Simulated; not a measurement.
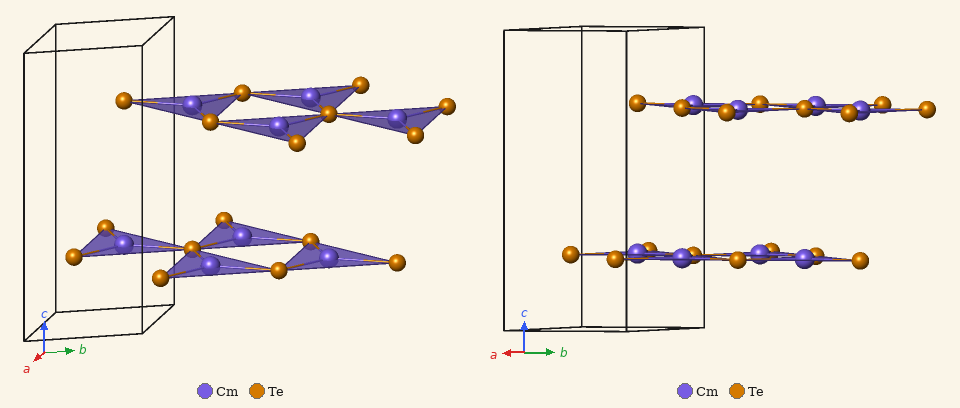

Polyhedra are drawn about Cm (bonds: Cm–Te below 3.4 Å); other atoms are plain spheres. Two views of the same piece.

CmTe (space group P6_3/mmc, No. 194): the end point of a relaxation at fixed volume with the program, DFT PBE+U, scalar-relativistic, plane waves, PAW; the starting structure was generated, so it need not be a known form of this composition.

### What figure surrounds each Cm atom, and what does it share with the other drawn polyhedra?

Cm: CmTe3 triangle, sharing corners with six neighbours.

### How do these polyhedra hang together as a whole?

They form layers of corner-sharing triangles parallel to (001).

Cost: the PBE+U fixed-volume relaxation behind this (4 atoms in its input) needed 2.8 min (wall time) on 2 threads (processor not recorded). The program was a development build.
